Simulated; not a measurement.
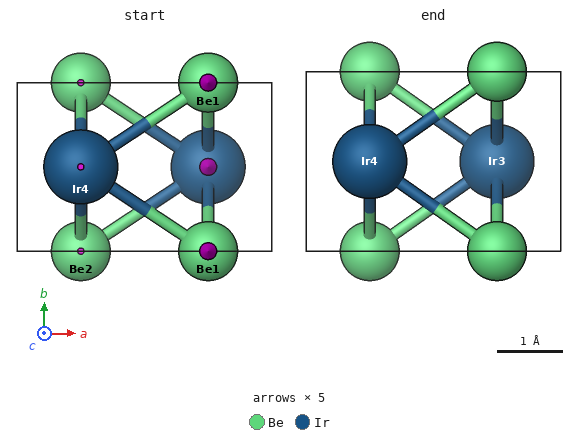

The structure of a crystal of BeIr (built on the AuCd (B19)_51 type) (coarse preliminary run) before (left) and after (right) a relaxation, at one scale. The purple arrows give the displacements (the part carried along by the change of the cell is left out), 5 times their true length.

Style: ball-and-stick. Shown: the cell of the calculation, along the c axis.

Case: AuCd (B19) type (Pmma, No. 51).

All numbers below come from DFT PBE, scalar-relativistic, plane waves, PAW. Settings: plane-wave cutoff 420 eV; k-point mesh 4 × 6 × 4; occupations gaussian; smearing width 0.1 eV; no spin polarisation; cell and atoms relaxed; force threshold 0.04 eV/Å; at most 70 steps.

Describe what moved and what it gained.

Answer. The largest moves relative to the cell, 0.25 Å, are those of Be1 and Be2. Be2 goes along −c. Largest moves by element: Be 0.25 Å, Ir 0.25 Å. Cell: a 3.966 → 3.962 Å (−0.1 %), b 2.624 → 2.794 Å (+6.5 %), c 4.049 → 3.962 Å (−2.1 %). Volume +4.1 %. Among the contacts that change: Ir3–Ir4 3.212 → 2.802 Å, Ir3–Ir4 (another image) 2.500 → 2.801 Å, Ir3–Ir3 2.624 → 2.794 Å, Be1–Ir3 2.409 → 2.424 Å. The space group (tolerance 0.01 Å) goes from Pmma (No. 51) to Pm-3m (No. 221). The energy falls by 240 meV per atom in 5 accepted moves (6 points after the start). The largest force component goes from 3.4 to 0.002 eV/Å. Pressure: 22.98 GPa at the start and −0.06 GPa at the end. At 1 point the geometry stayed and the basis and grid were re-selected for the new cell (energy shift of 0.2 meV per atom at most each time). Cost: 16 s on 1 thread of Arm Neoverse V1, with other jobs on the host, peak memory 0.33 GiB.

Limits of the set-up: the k-point mesh is coarse for a cell with partly filled bands.
